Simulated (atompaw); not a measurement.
W, PAW, made with atompaw 4.2.0.5 (PBE, scalar-relativistic). Core [Xe], reference 4f14 5d4 6s1.75 6p0 (charge +0.25). Waves: 6s (bound): rc 3.00 bohr; 6s channel at 3.9 Ry: rc 3.00 bohr; 6p (bound, empty): rc 3.00 bohr; 6p channel at 3.1 Ry: rc 3.00 bohr; 5d (bound): rc 1.85 bohr; 5d channel at 0.05 Ry: rc 1.85 bohr; 4f (bound): rc 1.00 bohr; 4f channel at -1.35 Ry: rc 1.00 bohr. Local part: bessel scheme, radius 2.35 bohr. Core correction: smooth core density matched at 2.82 bohr. Augmentation charge: besselshape compensation charge, radius 2.20 bohr; PAW radius 3.00 bohr; waves and projectors: custom rrkj gramschmidtortho.

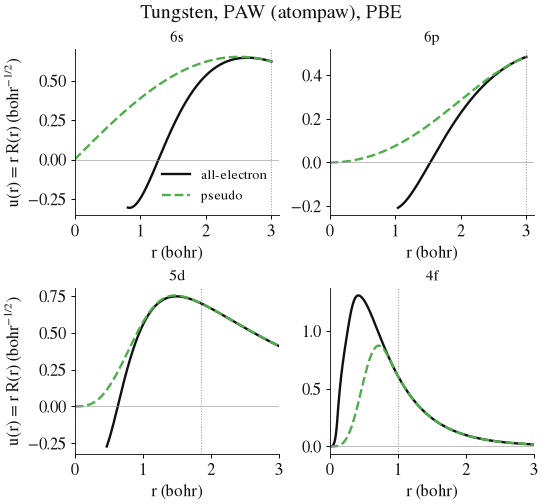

All-electron valence functions (solid) with their pseudo partners (dashed). Dotted lines mark the matching radii. The all-electron curves start outside the innermost oscillations, which aren't drawn.

Pseudo-waves: 6s has no node; 6p has no node; 5d has no node; 4f has no node.

- Cutoffs needed: 230 Ry and over 300 Ry (the cutoffs, on a coarse ladder, from which the occupation-weighted sum of valence levels, in a spherical-Bessel basis at the reference potential, stays within 10 and 1 mRy of its value at 400 Ry)
- Ghost test: no ghost state below the valence levels in the s, p, d, f channels (spherical-Bessel basis up to 400 Ry, 20 bohr box)
- Lowest eigenvalue of the overlap operator: 0.069 (s channel)
- Overlap eigenvalues printed by atompaw (projector basis): 0.0113, 0.0185, 0.309, 0.506, 3.04, 3.93, 8.41, 149
- Share of each valence orbital outside the PAW sphere: 6s 49 %, 6p 81 %, 5d 14 %, 4f 0 %

Time and hardware: the atompaw run behind this took 14 s (wall time) on one thread (processor not recorded).
